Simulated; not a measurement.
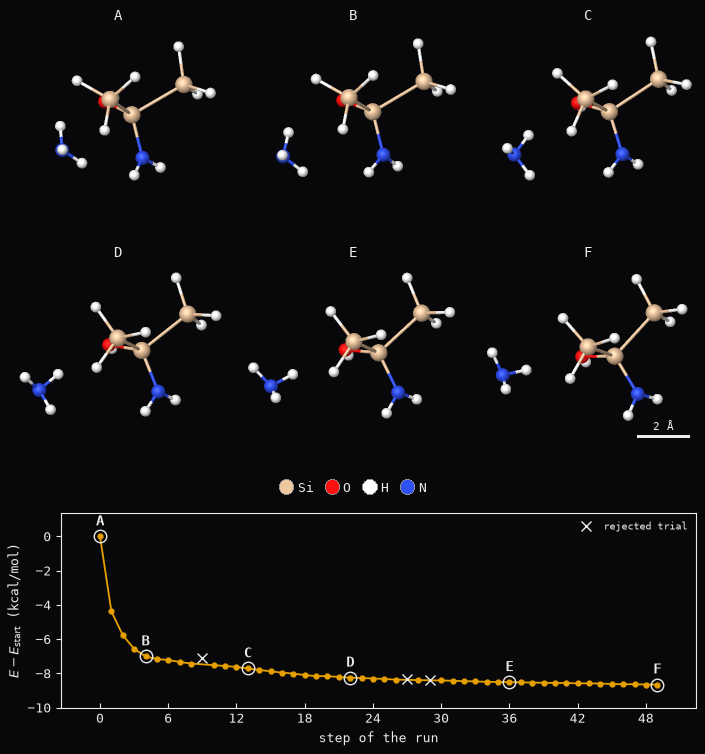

Frames of a relaxation of Si₃N₂H₁₂O, marked on the history of the run. The picture is a ball-and-stick view, seen from a free direction.

The run was meant to prepare an end point of a later path (reaction) calculation, from a guessed geometry; whether the relaxed structure still is that end point isn't judged here.

These are results of an electronic-structure code, RHF/def2-SVP, not measurements. (no spin polarisation; force threshold 0.03 eV/Å; at most 50 steps)

Q: Describe the path.

A: The relaxation stopped without meeting its thresholds, so the last structure isn't shown to be converged. It used up its limit of 50 steps. Over 46 accepted moves (49 points after the start) the energy falls by 8.65 kcal/mol. The largest force component goes from 0.94 to 0.03 eV/Å. The line search rejected the trial steps at points 9, 27, 29 of the run, counted from 0. The forces were under the threshold at step 30 (counted from 0), but the run went on from there. The largest move after the best rigid fit is that of an H atom, 2.25 Å. By element the largest moves are H 2.25 Å, N 1.25 Å, O 0.78 Å, Si 0.54 Å. Among the contacts that change: H–N 1.022 → 1.006 Å, Si–Si 2.382 → 2.372 Å, H–N 0.999 → 1.006 Å, N–Si 1.728 → 1.723 Å. Among the angles between lasting bonds that change: H–N–H 113.0° → 106.8°, O–Si–Si 109.8° → 103.7°, Si–Si–Si 110.0° → 114.6°. Among other motions, groups turn about Si–Si by about 45°, O–Si by about 25°. From step 0 to 4: H atoms move most (0.65 Å), energy −7.01 kcal/mol. From step 4 to 13: an H atom moves most (0.50 Å), energy −0.70 kcal/mol. From step 13 to 22: an H atom moves most (0.65 Å), energy −0.54 kcal/mol. From step 22 to 36: an H atom moves most (0.70 Å), energy −0.26 kcal/mol. From step 36 to 49: an H atom moves most (0.54 Å), energy −0.14 kcal/mol.

```
step  E − E(0), kcal/mol  largest force component, eV/Å      note
   0                0.00                         0.9442          
   1               -4.38                         0.5508          
   2               -5.76                         0.3544          
   3               -6.57                         0.4650          
   4               -7.01                         0.3491          
   5               -7.16                         0.2285          
   6               -7.22                         0.4047          
   7               -7.33                         0.1451          
   8               -7.42                         0.1449          
   9               -7.10                         0.3269  rejected
  10               -7.52                         0.0521          
  12               -7.62                         0.1448          
  14               -7.80                         0.1237          
  16               -7.95                         0.2256          
  18               -8.09                         0.0584          
  20               -8.16                         0.3423          
  22               -8.25                         0.1090          
  24               -8.30                         0.1688          
  26               -8.36                         0.1624          
  28               -8.39                         0.0808          
  31               -8.43                         0.0473          
  33               -8.47                         0.1257          
  35               -8.50                         0.2682          
  37               -8.52                         0.0804          
  39               -8.54                         0.0551          
  41               -8.56                         0.1186          
  43               -8.58                         0.2077          
  45               -8.62                         0.0182          
  47               -8.63                         0.1482          
  49               -8.65                         0.0304
```

Limits of the set-up: the start holds two separate molecules, 2.2 Å apart at their closest, whose relative position is a soft coordinate and is computed without a dispersion correction; Hartree-Fock leaves out electron correlation.

A run of the calculation behind this (18 atoms in its input) lasted 82 s of wall time on 4 threads of Arm Neoverse V2, with a peak memory of 0.47 GiB. Command: `dft run input.yaml --threads 4 --pin off --max-ram 5120MiB --backend cpu --events-out ev --progress --plain --runs-dir out`. The host was shared with other jobs. The program was a development build.
